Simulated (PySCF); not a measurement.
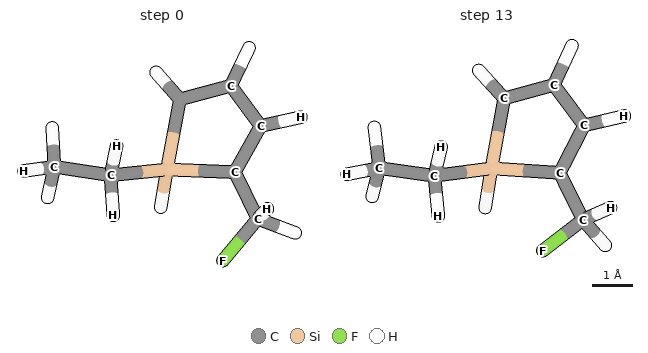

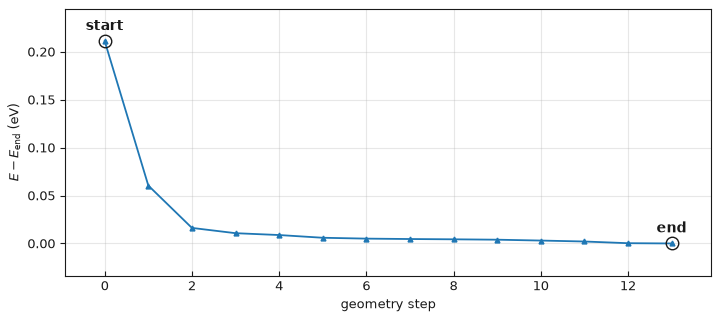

First and last geometry of a relaxation of C$_{7}$H$_{11}$FSi, with the history of the run. A stick model, seen at a tilt.

The start comes from GFN2-xTB. Its atoms were then displaced at random by about 0.01 Å.

Method: PBE0-D3(BJ)/def2-SVP geometry optimisation, gas phase in PySCF 2.14.0, density-fitted response routines. 

> Read the history and describe the run.

It converged. After 13 geometry steps the energy has fallen by 0.211 eV. The atom that moves furthest after the best rigid fit is the F atom (0.60 Å). Largest moves by element: F 0.60 Å, H 0.54 Å, C 0.05 Å, Si 0.04 Å. Among the contacts that change: C–H 1.048 → 1.092 Å, C–H 1.065 → 1.102 Å, H–Si 1.462 → 1.498 Å, C–Si 1.913 → 1.882 Å. Bond angles that change, for instance: H–C–H 110.7° → 107.2°, Si–C–C 109.9° → 106.9°, H–C–H 110.0° → 107.2°. Among other motions, torsion angles change about C–C by about 30°. Cost: 7.1 min on 1 thread of Arm Neoverse N1, on a shared host.
